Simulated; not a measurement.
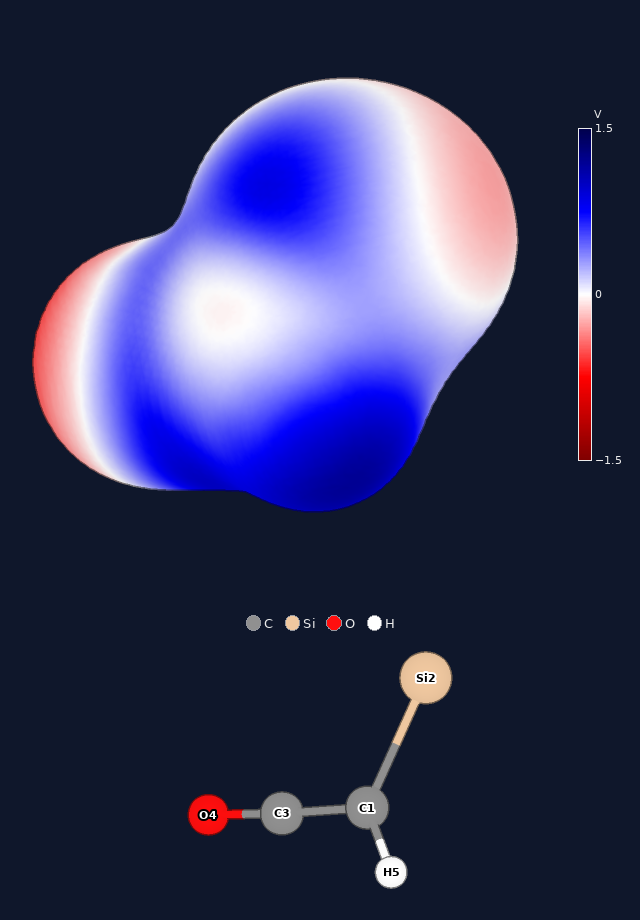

Figure. C$_{2}$HOSi (doublet). The electrostatic potential painted on the density surface at 0.001 e/bohr³, seen at a tilt; the colour scale runs from red (negative) to blue (positive). The bare structure is drawn below in the same view.

Geometry: PBE0-D4/def2-TZVP.

Level of theory: UKS PBE0-D4/def2-TZVPP.

The calculation's input:

```
crystal:
  periodic: [false, false, false]
  atoms:
    - {symbol: C, position_ang: [-0.399674, 0.399786, -0.058349]}
    - {symbol: Si, position_ang: [-1.434480, -0.517323, 1.138921]}
    - {symbol: C, position_ang: [0.724214, -0.287119, -0.196310]}
    - {symbol: O, position_ang: [1.685553, -0.918679, -0.283927]}
    - {symbol: H, position_ang: [-0.575604, 1.323333, -0.600326]}
basis:
  gaussian: {orbitals: def2-TZVPP}
magnetization: {spin_polarized: true, initial_magnetization: 1}
hamiltonian: {xc: pbe0, dispersion: d4}
output: {orbitals: {seedname: orbitals}}
```

Launched as:

```sh
dft run in.yaml --threads 2 --pin off --events-out ev --progress --plain --max-ram 4352MiB
```

Describe the electrostatic potential map.

Answer. The most negative region (about −0.7 V, or −16 kcal/mol for a unit charge) lies over O4, the most positive (about +1.1 V, or +25 kcal/mol for a unit charge) over H5.

The PBE0-D4/def2-TZVPP run behind this (5 atoms in its input) took 4.1 s on 2 threads of AMD EPYC 7R43. The host was shared, so the time is rough. The program was a development build.
